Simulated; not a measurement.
# LiAgAs: one candidate structure, part 2 of 4

Aim: relax LiAgAs from this start, matlockite type (P4/nmm, No. 129), and see where it ends.

DFT PBE, scalar-relativistic, plane waves, PAW. The steps go on from the part before.

**3. Coarse relaxation (candidate A)**

Input file input.yaml:

```yaml
crystal:
  lattice:
    - [3.7974921321, 0.0, 0.0]
    - [0.0, 3.7974921321, 0.0]
    - [0.0, 0.0, 6.6831126451]
  atoms:
    - { symbol: Li, position: [0.5, 0.0, 0.2055] }
    - { symbol: Li, position: [0.0, 0.5, 0.7945] }
    - { symbol: Ag, position: [0.5, 0.0, 0.6485] }
    - { symbol: Ag, position: [0.0, 0.5, 0.3515] }
    - { symbol: As, position: [0.0, 0.0, 0.0] }
    - { symbol: As, position: [0.5, 0.5, 0.0] }
basis:
  ecutwfc: 420
kpoints:
  mp_grid: { grid: [4, 4, 4] }
hamiltonian:
  xc: pbe
scf:
  occupations: { method: gaussian, width: 0.1 }
  lower_state_search: "off"
output:
  forces: true
  stress: true
  eigenvalues: true
relax:
  adjacent_minimum: "off"
  f_tol: 0.04
  max_steps: 70
  cell: { stress_tol: 0.4 }
```

On the command line:

```bash
> dft run input.yaml --threads 1 --pin off --max-ram 2560MiB --backend cpu --events-out ev --progress --plain --runs-dir out
```

Standard output:

```text
Warning: RAYON_NUM_THREADS=1 ignored (pool sized by the plan → 1); use --threads N
Engine: dft, x86_64-unknown-linux-gnu
Pseudopotentials: kind: paw
Pseudopotential: Li, paw, valence charge 3, recommended cutoff 420 eV (normal), Li.paw
Pseudopotential: Ag, paw, valence charge 19, recommended cutoff 420 eV (normal), Ag.paw
Pseudopotential: As, paw, valence charge 15, recommended cutoff 420 eV (normal), As.paw
Functional definition: PBE
  parameter kappa = 0.804
  parameter beta = 0.06672455060314922
  exchange = pbe_x(kappa = kappa, mu = beta*pi^2/3)
  correlation = pbe_c(beta = beta)
Crystal: 6 atoms, lattice volume = 96.377 Å³
Basis set: ecut = 420 eV, 1855 PW (Γ), exchange–correlation on 54×54×90 points (8 copies of the dense FFT grid, shifted against one another)
Bands: 45, of which v1, the nominal top of the filled ones, is band 37 counted from 1 (36 counted from 0)
Symmetry: 16 space group operations
Space group: P4/nmm (ITA 129), of the structure as read, at distance tolerance 4.6e-5 Å
k-points: 18 of 64
Non-local potential: Li, projectors of the file, l = 0: 3, l = 1: 2, l = 2: 1
Non-local potential: Ag, projectors of the file, l = 0: 3, l = 1: 2, l = 2: 2, l = 3: 1
Non-local potential: As, projectors of the file, l = 0: 2, l = 1: 2, l = 2: 3, l = 3: 1
PAW form: soft (Blöchl's): semilocal exchange-correlation on the pseudo side does not see the compensation charge
PAW one-centre angular grid: Li, 110 points (default); XC on 64 Gauss nodes
PAW one-centre angular grid: Ag, 590 points (default); XC on 64 Gauss nodes
PAW one-centre angular grid: As, 590 points (default); XC on 64 Gauss nodes
Initial density: superposition of atomic densities (neutral atoms: chi_scale 0, normalization atom), corrected by the library's trained network
Initial wavefunctions: pseudopotential atomic-orbital guess
Functional: x = pbe(κ = 0.804, μ = 0.2195149727645171), c = pbe(β = 0.06672455060314922)
SCF iter   1: F=—  HF=-25302.083933 eV  |F-HF|=—  |Δ(HF+E_count)|=         —  Δρ=2.99e-3  dr2=3.10e-2  ethr=1.77e-3  ⟨swp⟩=7.1  Hψ=2936  notcnv=0  defer=3
preconditioner: auto → Resta (q_TF=auto, 2.611 Å⁻¹)  ε∞=7.1  [insulator: Δε(μ)=0.478 eV  Ē_g=8.917 eV  σ=0.100 eV  W_gap=0.54  n_scr=36 (ndim 8)  ℏωp=22.1 eV  f_vac=0.000  D(μ)=1.69/eV (n_scr^D=6)  ε∞_Penn≈7.1]
SCF iter   2: F=—  HF=-25302.080007 eV  |F-HF|=—  |Δ(HF+E_count)|=   3.93e-3  Δρ=1.51e-3  dr2=7.97e-3  ethr=4.19e-5  ⟨swp⟩=1.3  Hψ=959  notcnv=0  defer=5
SCF iter   3: F=—  HF=-25302.078703 eV  |F-HF|=—  |Δ(HF+E_count)|=   1.30e-3  Δρ=4.64e-4  dr2=1.99e-4  ethr=1.08e-5  ⟨swp⟩=2.5  Hψ=1133  notcnv=0  defer=5
SCF iter   4: F=—  HF=-25302.078611 eV  |F-HF|=—  |Δ(HF+E_count)|=   9.26e-5  Δρ=2.11e-4  dr2=5.60e-5  ethr=2.68e-7  ⟨swp⟩=2.1  Hψ=1282  notcnv=0  defer=5
SCF iter   5: F=—  HF=-25302.078574 eV  |F-HF|=—  |Δ(HF+E_count)|=   3.69e-5  Δρ=6.50e-5  dr2=9.04e-6  ethr=7.57e-8  ⟨swp⟩=2.0  Hψ=1078  notcnv=0  defer=5
SCF iter   6: F=—  HF=-25302.078572 eV  |F-HF|=—  |Δ(HF+E_count)|=   1.66e-6  Δρ=2.35e-5  dr2=5.75e-7  ethr=1.22e-8  ⟨swp⟩=2.0  Hψ=991  notcnv=0  defer=5
SCF iter   7: F=—  HF=-25302.078572 eV  |F-HF|=—  |Δ(HF+E_count)|=   1.67e-7  Δρ=1.23e-5  dr2=1.25e-7  ethr=1.35e-10  ⟨swp⟩=8.9  Hψ=3430  notcnv=0
SCF iter   8: F=-25302.078572 eV  HF=-25302.078572 eV  |F-HF|=5.97e-10  |Δ(HF+E_count)|=   2.98e-8  Δρ=2.66e-6  dr2=7.52e-9  ethr=1.35e-10  ⟨swp⟩=4.0  Hψ=2412  notcnv=0
SCF 1 converged in 8 iterations: F = -25302.078572 eV  dr2 = 7.52e-9
relax step   1: F+E_penalty+E_count = -25302.07857199 eV  Δ(F+E_penalty+E_count) = +0.000e0 eV  max|allowed force component| = 2.207e0 eV/Å  Δτ_max = 0.0000 Å  P = +10.633 GPa  Ω = 96.377 Å³  (8 SCF iters, dr2 threshold 1.00e-7 eV, accepted)
Crystal: 6 atoms, lattice volume = 101.025 Å³
Basis set: ecut = 420 eV, 1983 PW (Γ), exchange–correlation on 54×54×90 points (8 copies of the dense FFT grid, shifted against one another)
Initial density: handed on by an earlier stage of this run
Initial wavefunctions: those handed on with the density
iter 1 solved again at ethr=1.18e-3 eV; its pass at ethr=3.10e-3 eV (dr2=8.71e-1 eV) is discarded
SCF iter   1: F=—  HF=-25303.141054 eV  |F-HF|=—  |Δ(HF+E_count)|=         —  Δρ=1.39e-2  dr2=8.77e-1  ethr=1.18e-3  ⟨swp⟩=1.2  Hψ=3626  notcnv=0
preconditioner: auto → Kerker (q_TF=auto, 2.590 Å⁻¹)  [metal: Δε(μ)=0.075 eV  Ē_g=8.814 eV  σ=0.100 eV  W_gap=0.37  n_scr=36 (ndim 8)  ℏωp=21.5 eV  f_vac=0.000  D(μ)=5.00/eV (n_scr^D=46)]
SCF iter   2: F=—  HF=-25303.064858 eV  |F-HF|=—  |Δ(HF+E_count)|=   7.62e-2  Δρ=6.22e-3  dr2=1.79e-1  ethr=1.18e-3  ⟨swp⟩=1.9  Hψ=885  notcnv=0
SCF iter   3: F=—  HF=-25303.044032 eV  |F-HF|=—  |Δ(HF+E_count)|=   2.08e-2  Δρ=2.33e-3  dr2=3.08e-2  ethr=2.42e-4  ⟨swp⟩=1.0  Hψ=938  notcnv=0
SCF iter   4: F=—  HF=-25303.039326 eV  |F-HF|=—  |Δ(HF+E_count)|=   4.71e-3  Δρ=1.30e-3  dr2=7.42e-3  ethr=4.17e-5  ⟨swp⟩=2.1  Hψ=1115  notcnv=0
SCF iter   5: F=—  HF=-25303.037802 eV  |F-HF|=—  |Δ(HF+E_count)|=   1.52e-3  Δρ=5.09e-4  dr2=4.29e-4  ethr=1.00e-5  ⟨swp⟩=2.0  Hψ=921  notcnv=0
SCF iter   6: F=—  HF=-25303.037731 eV  |F-HF|=—  |Δ(HF+E_count)|=   7.08e-5  Δρ=2.53e-4  dr2=7.35e-5  ethr=5.79e-7  ⟨swp⟩=2.0  Hψ=1250  notcnv=0
SCF iter   7: F=—  HF=-25303.037747 eV  |F-HF|=—  |Δ(HF+E_count)|=   1.52e-5  Δρ=8.37e-5  dr2=3.07e-5  ethr=9.93e-8  ⟨swp⟩=2.0  Hψ=1021  notcnv=0
SCF iter   8: F=—  HF=-25303.037741 eV  |F-HF|=—  |Δ(HF+E_count)|=   5.99e-6  Δρ=3.19e-5  dr2=1.55e-6  ethr=4.16e-8  ⟨swp⟩=2.3  Hψ=1128  notcnv=0
SCF iter   9: F=-25303.037740 eV  HF=-25303.037740 eV  |F-HF|=3.19e-8  |Δ(HF+E_count)|=   1.12e-7  Δρ=7.84e-6  dr2=9.98e-8  ethr=8.11e-10  ⟨swp⟩=8.7  Hψ=3324  notcnv=0
SCF 2 converged in 9 iterations: F = -25303.037740 eV  dr2 = 9.98e-8
relax step   2: F+E_penalty+E_count = -25303.03774039 eV  Δ(F+E_penalty+E_count) = -9.592e-1 eV  max|allowed force component| = 8.430e-1 eV/Å  Δτ_max = 0.1949 Å  P = +3.370 GPa  Ω = 101.025 Å³  energy of the carried Pulay correction = -1.052e-3 eV  (9 SCF iters, dr2 threshold 6.00e-7 eV, accepted)
Crystal: 6 atoms, lattice volume = 102.550 Å³
Basis set: ecut = 420 eV, 2015 PW (Γ), exchange–correlation on 54×54×90 points (8 copies of the dense FFT grid, shifted against one another)
iter 1 solved again at ethr=1.11e-3 eV; its pass at ethr=3.10e-3 eV (dr2=8.21e-1 eV) is discarded
SCF iter   1: F=—  HF=-25303.318001 eV  |F-HF|=—  |Δ(HF+E_count)|=         —  Δρ=1.04e-2  dr2=8.34e-1  ethr=1.11e-3  ⟨swp⟩=1.2  Hψ=3596  notcnv=0
preconditioner: auto → Resta (q_TF=auto, 2.584 Å⁻¹)  ε∞=7.0  [insulator: Δε(μ)=0.127 eV  Ē_g=8.747 eV  σ=0.100 eV  W_gap=0.57  n_scr=36 (ndim 8)  ℏωp=21.4 eV  f_vac=0.000  D(μ)=2.81/eV (n_scr^D=16)  ε∞_Penn≈7.0]
SCF iter   2: F=—  HF=-25303.201997 eV  |F-HF|=—  |Δ(HF+E_count)|=   1.16e-1  Δρ=3.41e-3  dr2=2.16e-2  ethr=1.11e-3  ⟨swp⟩=2.2  Hψ=970  notcnv=0
preconditioner: auto → Kerker (q_TF=auto, 2.584 Å⁻¹)  [metal: Δε(μ)=0.028 eV  Ē_g=8.596 eV  σ=0.100 eV  W_gap=0.16  n_scr=36 (ndim 8)  ℏωp=21.4 eV  f_vac=0.000  D(μ)=5.21/eV (n_scr^D=46)]
SCF iter   3: F=—  HF=-25303.197576 eV  |F-HF|=—  |Δ(HF+E_count)|=   4.42e-3  Δρ=1.55e-3  dr2=3.95e-3  ethr=2.91e-5  ⟨swp⟩=2.5  Hψ=1490  notcnv=0
SCF iter   4: F=—  HF=-25303.197083 eV  |F-HF|=—  |Δ(HF+E_count)|=   4.93e-4  Δρ=8.81e-4  dr2=8.65e-4  ethr=5.33e-6  ⟨swp⟩=1.2  Hψ=775  notcnv=0
SCF iter   5: F=—  HF=-25303.196922 eV  |F-HF|=—  |Δ(HF+E_count)|=   1.60e-4  Δρ=2.19e-4  dr2=1.72e-4  ethr=1.17e-6  ⟨swp⟩=2.0  Hψ=1084  notcnv=0
SCF iter   6: F=—  HF=-25303.196948 eV  |F-HF|=—  |Δ(HF+E_count)|=   2.52e-5  Δρ=1.02e-4  dr2=7.17e-6  ethr=2.33e-7  ⟨swp⟩=2.0  Hψ=1084  notcnv=0
SCF iter   7: F=—  HF=-25303.196951 eV  |F-HF|=—  |Δ(HF+E_count)|=   3.64e-6  Δρ=3.10e-5  dr2=3.95e-6  ethr=9.69e-9  ⟨swp⟩=2.0  Hψ=1296  notcnv=0
SCF iter   8: F=-25303.196950 eV  HF=-25303.196951 eV  |F-HF|=5.33e-7  |Δ(HF+E_count)|=   2.20e-7  Δρ=1.07e-5  dr2=5.96e-7  ethr=8.11e-10  ⟨swp⟩=7.4  Hψ=3421  notcnv=0
SCF 3 converged in 8 iterations: F = -25303.196950 eV  dr2 = 5.96e-7
relax step   3: F+E_penalty+E_count = -25303.19695042 eV  Δ(F+E_penalty+E_count) = -1.592e-1 eV  max|allowed force component| = 7.501e-2 eV/Å  Δτ_max = 0.1343 Å  P = +1.463 GPa  Ω = 102.550 Å³  energy of the carried Pulay correction = -1.386e-3 eV  (8 SCF iters, dr2 threshold 6.00e-7 eV, accepted)
[... from here on, the SCF cycles and remarks between the steps are left out ...]
relax step   4: F+E_penalty+E_count = -25303.24002766 eV  Δ(F+E_penalty+E_count) = -4.308e-2 eV  max|allowed force component| = 1.871e-1 eV/Å  Δτ_max = 0.0161 Å  P = -1.134 GPa  Ω = 107.235 Å³  energy of the carried Pulay correction = -2.382e-3 eV  (8 SCF iters, dr2 threshold 6.00e-7 eV, accepted)
relax step   5: F+E_penalty+E_count = -25303.30812440 eV  Δ(F+E_penalty+E_count) = -6.810e-2 eV  max|allowed force component| = 1.716e-1 eV/Å  Δτ_max = 0.0990 Å  P = -1.503 GPa  Ω = 108.425 Å³  energy of the carried Pulay correction = -2.628e-3 eV  (7 SCF iters, dr2 threshold 6.00e-7 eV, accepted)
relax step   6: F+E_penalty+E_count = -25303.33222100 eV  Δ(F+E_penalty+E_count) = -2.410e-2 eV  max|allowed force component| = 1.931e-1 eV/Å  Δτ_max = 0.1670 Å  P = +1.202 GPa  Ω = 107.450 Å³  energy of the carried Pulay correction = -2.427e-3 eV  (9 SCF iters, dr2 threshold 6.00e-7 eV, accepted)
relax step   7: F+E_penalty+E_count = -25303.34123949 eV  Δ(F+E_penalty+E_count) = -9.018e-3 eV  max|allowed force component| = 1.005e-1 eV/Å  Δτ_max = 0.0878 Å  P = +0.769 GPa  Ω = 105.381 Å³  energy of the carried Pulay correction = -1.994e-3 eV  (7 SCF iters, dr2 threshold 6.00e-7 eV, accepted)
relax step   8: F+E_penalty+E_count = -25303.27301496 eV  Δ(F+E_penalty+E_count) = +6.822e-2 eV  max|allowed force component| = 2.245e-1 eV/Å  Δτ_max = 0.0581 Å  P = -3.079 GPa  Ω = 113.819 Å³  energy of the carried Pulay correction = -3.708e-3 eV  (8 SCF iters, dr2 threshold 6.00e-7 eV, rejected (line search))
relax step   9: F+E_penalty+E_count = -25303.35731997 eV  Δ(F+E_penalty+E_count) = -1.608e-2 eV  max|allowed force component| = 3.032e-2 eV/Å  Δτ_max = 0.0320 Å  P = +0.193 GPa  Ω = 107.506 Å³  energy of the carried Pulay correction = -2.439e-3 eV  (9 SCF iters, accepted)
relax step  10: F+E_penalty+E_count = -25303.35811855 eV  Δ(F+E_penalty+E_count) = -7.986e-4 eV  max|allowed force component| = 2.749e-2 eV/Å  Δτ_max = 0.0293 Å  P = +0.058 GPa  Ω = 108.648 Å³  energy of the carried Pulay correction = -2.674e-3 eV  (8 SCF iters, dr2 threshold 6.00e-7 eV, accepted)
relax step  11: F+E_penalty+E_count = -25303.37143245 eV  Δ(F+E_penalty+E_count) = -1.331e-2 eV  max|allowed force component| = 2.803e-2 eV/Å  Δτ_max = 0.0000 Å  P = +0.292 GPa  Ω = 108.648 Å³  stress off target by 4.59e-1 GPa  SCF on the basis re-selected at this cell (its energy is not comparable with the rows above)  (7 SCF iters)
relax step  12: F+E_penalty+E_count = -25303.37227402 eV  Δ(F+E_penalty+E_count) = -8.416e-4 eV  max|allowed force component| = 4.423e-3 eV/Å  Δτ_max = 0.0024 Å  P = +0.011 GPa  Ω = 109.354 Å³  energy of the carried Pulay correction = -1.479e-4 eV  (7 SCF iters, dr2 threshold 5.26e-7 eV, accepted)
iter 1 solved again at ethr=3.75e-8 eV; its pass at ethr=3.10e-3 eV (dr2=2.77e-5 eV) is discarded
SCF iter   1: F=—  HF=-25303.372422 eV  |F-HF|=—  |Δ(HF+E_count)|=         —  Δρ=2.27e-5  dr2=1.59e-7  ethr=3.75e-8  ⟨swp⟩=3.0  Hψ=4768  notcnv=0
preconditioner: auto → Kerker (q_TF=auto, 2.556 Å⁻¹)  [metal: Δε(μ)=0.099 eV  Ē_g=8.506 eV  σ=0.100 eV  W_gap=0.46  n_scr=38 (ndim 8)  ℏωp=20.7 eV  f_vac=0.000  D(μ)=1.74/eV (n_scr^D=8)]
SCF iter   2: F=—  HF=-25303.372441 eV  |F-HF|=—  |Δ(HF+E_count)|=   1.97e-5  Δρ=1.14e-5  dr2=6.95e-8  ethr=2.15e-10  ⟨swp⟩=2.0  Hψ=1447  notcnv=0
SCF iter   3: F=—  HF=-25303.372442 eV  |F-HF|=—  |Δ(HF+E_count)|=   5.91e-7  Δρ=3.43e-6  dr2=2.77e-8  ethr=9.39e-11  ⟨swp⟩=1.0  Hψ=810  notcnv=0
SCF iter   4: F=—  HF=-25303.372442 eV  |F-HF|=—  |Δ(HF+E_count)|=   1.39e-8  Δρ=1.42e-6  dr2=6.85e-9  ethr=3.74e-11  ⟨swp⟩=1.8  Hψ=1019  notcnv=0
SCF iter   5: F=-25303.372442 eV  HF=-25303.372442 eV  |F-HF|=1.42e-9  |Δ(HF+E_count)|=   4.84e-9  Δρ=7.80e-7  dr2=1.54e-9  ethr=5.19e-12  ⟨swp⟩=4.8  Hψ=2597  notcnv=0
SCF 13 converged in 5 iterations: F = -25303.372442 eV  dr2 = 1.54e-9
relax step  13: F+E_penalty+E_count = -25303.37244185 eV  Δ(F+E_penalty+E_count) = -1.678e-4 eV  max|allowed force component| = 4.372e-3 eV/Å  Δτ_max = 0.0000 Å  P = +0.009 GPa  Ω = 109.354 Å³  stress off target by 6.62e-2 GPa  SCF on the basis re-selected at this cell (its energy is not comparable with the rows above)  (5 SCF iters)
basis re-selected at this cell: Δ(F+E_penalty+E_count) = -1.678e-4 eV, ΔP = -0.002 GPa vs the last step (what re-selecting the basis moved, of the pressure what is left beyond the Pulay correction that the steps carried, after the strain that the cell walked since its last selection, with what the two solves' SCF thresholds leave and, on support functions, any second-order correction that the steps lacked; it is no measure of the basis error at this ecutwfc). This SCF's stress stands 6.62e-2 GPa from its target on what of the cell is left free (relax.cell.stress_tol is 4.00e-1 GPa) and its largest allowed force component is 4.37e-3 eV/Å (relax.f_tol is 4.00e-2 eV/Å): within both
SCF converged after 5 iterations
Free energy (F): -25303.372442 eV
Harris-Foulkes:  -25303.372442 eV  (|F-HF|=1.42e-9)
Internal energy: -25303.363723 eV  (E = F + TS)
E sigma→0 (E₀):  -25303.368083 eV
Entropy (-TS):   -0.008719 eV (-1.453 meV/atom)
Fermi energy:    9.682503 eV
--- Per-component energies (eV) ---
  E_band       = -1350.816763
  E_kinetic    = 1305.243619
  E_local      = -9662.032510  (includes V_loc(G=0)·N_el)
  E_nonlocal   = -1246.604180
  E_hartree    = 4647.104618
  E_xc         = -549.100042
  E_vxc        = -655.076858  (∫ρ·V_xc dr)
  E_paw        = -11517.510348  (= ΣΔE_a)
  E_vpaw       = -386.556596  (= ΣTr[D̂ρ^β])
  E_aug_tail   = 0.000685  (compensation charges beyond the density's cutoff)
  E_ewald      = -8280.465564
  E_smearing   = -0.008719  (= −TS)
  E_closure    = -0.000000  (closes the sum)
  Σ components = -25303.372442   (vs F -25303.372442, Δ=0.00e0)
--- Forces (eV/Å), atoms counted from 1 ---
  atom   1  Li     0.00000000    -0.00000000    -0.00413359
  atom   2  Li    -0.00000000     0.00000000     0.00413359
  atom   3  Ag     0.00000000    -0.00000000    -0.00437185
  atom   4  Ag    -0.00000000     0.00000000     0.00437185
  atom   5  As     0.00000000     0.00000000    -0.00000000
  atom   6  As    -0.00000000     0.00000000     0.00000000
  max |Σ_I F_I| component: 9.76e-19 eV/Å
--- Stress (GPa, compression-positive) ---
       -0.019501      -0.000000      -0.000000
       -0.000000      -0.019501      -0.000000
       -0.000000      -0.000000       0.066171
  P = ⅓ Tr σ = 0.0091 GPa (0.091 kbar)
--- Band table (eV; the first three rows and the last of 18) ---
  k-point 0: bands = ["-81.8804", "-81.8707", "-45.3998", "-45.3850", "-45.3667", "-45.3667", "-45.3123", "-45.3123", "-36.1796", "-36.1792", "-25.9300", "-25.8827", "-25.8108", "-25.7925", "-25.7925", "-25.7880", "-25.7608", "-25.7602", "-25.7602", "-25.7254", "-3.9386", "3.4780", "4.5416", "4.8006", "4.9780", "5.1682", "5.1999", "5.6608", "5.6608", "5.9171", "5.9171", "6.0615", "6.3087", "6.5207", "6.5207", "6.7649", "11.0777", "11.7177", "13.5342", "13.5776", "14.8795", "14.8795", "15.0022", "15.0022", "16.1126"]
  k-point 1: bands = ["-81.8804", "-81.8707", "-45.3998", "-45.3850", "-45.3667", "-45.3667", "-45.3123", "-45.3123", "-36.1795", "-36.1793", "-25.9300", "-25.8827", "-25.8108", "-25.7925", "-25.7925", "-25.7879", "-25.7608", "-25.7602", "-25.7602", "-25.7254", "-3.9380", "3.4828", "4.2273", "4.7869", "5.1682", "5.1712", "5.2587", "5.6725", "5.6725", "5.8725", "5.8725", "6.3186", "6.4211", "6.5656", "6.5656", "6.7648", "10.0828", "11.7231", "13.1670", "14.2381", "14.2381", "15.3003", "15.3767", "15.3767", "16.8206"]
  k-point 2: bands = ["-81.8804", "-81.8707", "-45.3998", "-45.3850", "-45.3667", "-45.3667", "-45.3123", "-45.3123", "-36.1794", "-36.1794", "-25.9300", "-25.8827", "-25.8108", "-25.7925", "-25.7925", "-25.7880", "-25.7608", "-25.7602", "-25.7602", "-25.7254", "-3.9374", "3.4876", "4.0514", "4.7734", "5.1682", "5.1832", "5.3366", "5.6896", "5.6896", "5.8266", "5.8266", "6.3284", "6.6067", "6.6067", "6.7648", "6.9496", "9.1874", "11.7286", "13.1386", "13.9553", "13.9553", "15.4355", "15.4355", "17.2113", "17.8030"]
  k-point 17: bands = ["-81.8754", "-81.8754", "-45.3920", "-45.3920", "-45.3753", "-45.3753", "-45.3084", "-45.3084", "-36.1783", "-36.1783", "-25.8680", "-25.8680", "-25.8423", "-25.8423", "-25.7966", "-25.7966", "-25.7572", "-25.7572", "-25.7349", "-25.7349", "-0.4080", "-0.4080", "3.6590", "3.6590", "5.1086", "5.1086", "5.4110", "5.4110", "5.6831", "5.6831", "5.8671", "5.8671", "6.2147", "6.2147", "7.8560", "7.8560", "11.4461", "11.4461", "11.6063", "11.6063", "13.8446", "13.8446", "14.3019", "14.3019", "15.8769"]
--- Relaxed structure (11 steps of the walk, 10 accepted, 2 SCFs on fresh bases) ---
  F+E_penalty+E_count = -25303.37244185 eV   max|allowed force component| = 4.372e-3 eV/Å   (the final SCF, on the basis selected at the relaxed cell)
  cell:  # Å, volume = 109.3537 Å³
    - [3.7615007056981016, -2.1535103065554693e-33, 3.509295645584524e-33]
    - [-1.5154331786871823e-33, 3.7615007056981016, 3.290085190570856e-34]
    - [6.176189577842764e-33, 5.7901396963266485e-34, 7.728782131267738]
  atoms:
    - { symbol: Li, position: [0.5, -8.093402424558413e-34, 0.24470041791074945] }
    - { symbol: Li, position: [1.3610134004367689e-33, 0.5, 0.7552995820892503] }
    - { symbol: Ag, position: [0.5, -1.9441071098155978e-34, 0.5779734303336012] }
    - { symbol: Ag, position: [5.859655204446404e-33, 0.5, 0.4220265696663985] }
    - { symbol: As, position: [-7.392230422752143e-33, 1.3175551988804622e-33, 8.652273115325926e-20] }
    - { symbol: As, position: [0.5, 0.5, 8.652273115325929e-20] }
```

It took 92 s on 1 thread of Intel Xeon at 2.70GHz, shared host; peak memory 0.45 GiB.

The steps of the relaxation:

| step | E - E(step 1) (eV/cell) | largest force component (eV/Å) | pressure (GPa) | volume (Å³) |
| --- | --- | --- | --- | --- |
| 1 | 0.0000 | 2.2068 | 10.63 | 96.38 |
| 2 | -0.9592 | 0.8430 | 3.37 | 101.02 |
| 3 | -1.1184 | 0.0750 | 1.46 | 102.55 |
| 4 | -1.1615 | 0.1871 | -1.13 | 107.24 |
| 5 | -1.2296 | 0.1716 | -1.50 | 108.42 |
| 6 | -1.2536 | 0.1931 | 1.20 | 107.45 |
| 7 | -1.2627 | 0.1005 | 0.77 | 105.38 |
| 8 | -1.1944 | 0.2245 | -3.08 | 113.82 |
| 9 | -1.2787 | 0.0303 | 0.19 | 107.51 |
| 10 | -1.2795 | 0.0275 | 0.06 | 108.65 |
| 11 | -1.2929 | 0.0280 | 0.29 | 108.65 |
| 12 | -1.2937 | 0.0044 | 0.01 | 109.35 |
| 13 | -1.2939 | 0.0044 | 0.01 | 109.35 |

Step 1 is the start. Steps 11, 13 each repeat the geometry before them on a plane-wave basis chosen anew, so the energy can jump there without any move. Step 8 was tried and not accepted.

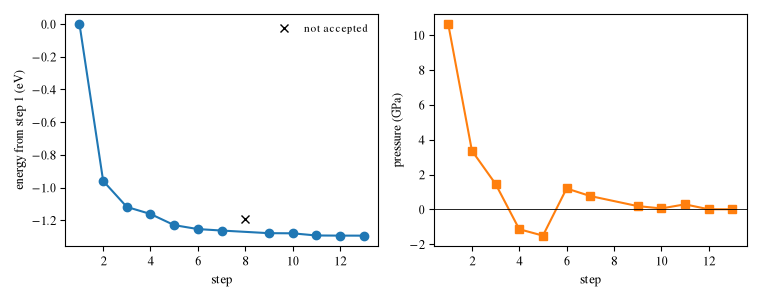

Energy and pressure along the relaxation.

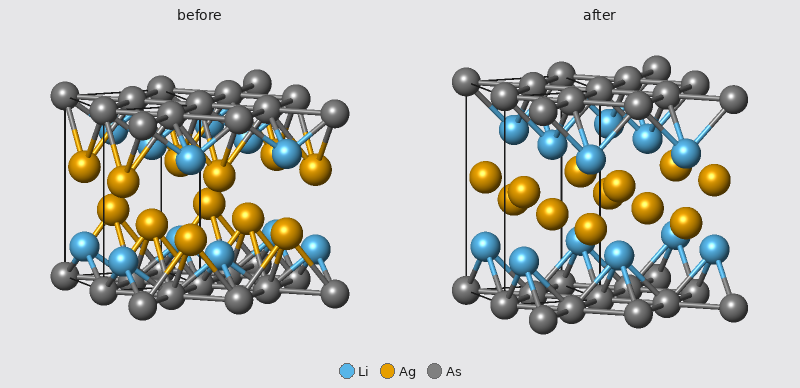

The structure before (left) and after (right) the relaxation, drawn at the same scale.

|  | before | after | change |
| --- | --- | --- | --- |
| a (Å) | 3.797 | 3.762 | -0.9 % |
| b (Å) | 3.797 | 3.762 | -0.9 % |
| c (Å) | 6.683 | 7.729 | +15.6 % |
| volume (Å³/atom) | 16.06 | 18.23 | +13.5 % |
| shortest distance (Å) | 2.343 | 2.576 | +9.9 % |
| space group (0.01 Å) | P4/nmm | P4/nmm | same |

The run keeps the 16 symmetry operations of the start, so it could not have lowered the symmetry.

(Continued in part 3 of 4.)
